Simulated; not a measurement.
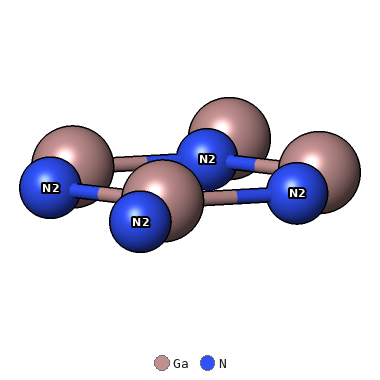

The system is a two-dimensional sheet of GaN of the honeycomb type (2 atoms in the cell); the picture shows the reference structure. The lattice constant and the buckling of a sheet are varied, nothing relaxed. The first coordinate is: lattice constant a of the sheet (both vectors scaled alike); the second: buckling: height of Ga1 above N2. The grid has 8 × 8 points. Points are written as (first, second). All energies are given in meV/atom relative to the lowest grid point. Theory: DFT PBE+D3(BJ), scalar-relativistic, plane waves, PAW. Settings: cutoff 420 eV, k-mesh 12×12×1, gaussian smearing 0.02 eV, no spin polarisation.

Its coordinates:

```
CELL_PARAMETERS angstrom
3.21300 0.00000 0.00000
-1.60650 2.78254 0.00000
0.00000 0.00000 28.00000
ATOMIC_POSITIONS crystal
Ga 0.33333 0.66667 0.50000
N 0.66667 0.33333 0.50000
```

Range: lattice constant a of the sheet (both vectors scaled alike) from 2.966 to 3.399 Å; buckling: height of Ga1 above N2 from 0.000 to 1.000 Å.

Question: What landscape does the calculation give?

Answer: The lowest grid point is at (3.213 Å, 0.000 Å). It lies on the edge of the map, which is a mirror line here (the flat sheet). The highest grid point, (3.399 Å, 1.000 Å), lies 1295 meV/atom above the lowest.

| second ↓, first → | 2.966 | 3.028 | 3.090 | 3.152 | 3.213 | 3.275 | 3.337 | 3.399 |
| --- | --- | --- | --- | --- | --- | --- | --- | --- |
| 1.000 | 1146 | 1114 | 1105 | 1115 | 1139 | 1179 | 1231 | 1295 |
| 0.857 | 877 | 816 | 786 | 784 | 805 | 847 | 905 | 976 |
| 0.714 | 658 | 572 | 526 | 515 | 531 | 572 | 632 | 709 |
| 0.571 | 517 | 404 | 338 | 313 | 322 | 359 | 419 | 498 |
| 0.429 | 442 | 299 | 212 | 173 | 173 | 205 | 264 | 345 |
| 0.286 | 411 | 241 | 135 | 82 | 74 | 101 | 159 | 241 |
| 0.143 | 402 | 214 | 95 | 32 | 18 | 42 | 99 | 181 |
| 0.000 | 401 | 206 | 82 | 17 | 0 | 23 | 79 | 162 |

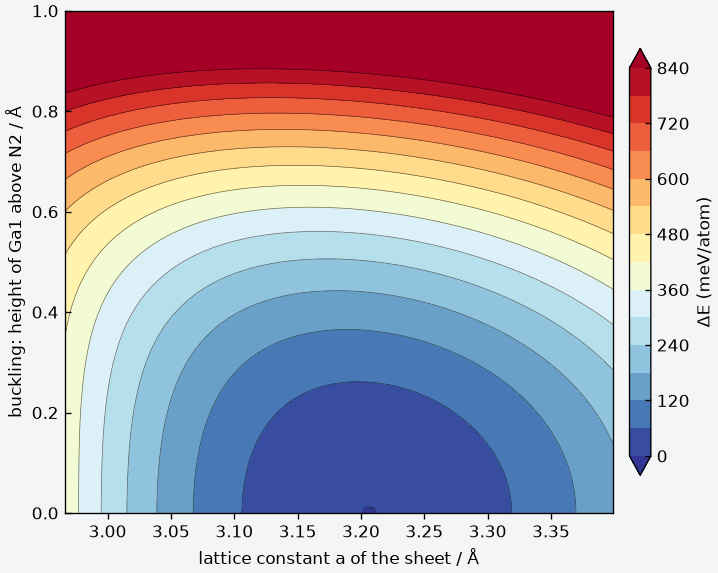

The picture shows filled contours, one colour for all values above the top of the scale. Between grid points the surface is interpolated.

Each point was launched as `dft run input.yaml --threads 1 --pin off --max-ram 3072MiB --backend cpu --events-out ev --progress --plain --runs-dir out`. Time for the 64 points that were run: 7.8 min on 1 thread of Arm Neoverse V2, on a shared host.

PAW datasets: the set soft_1.
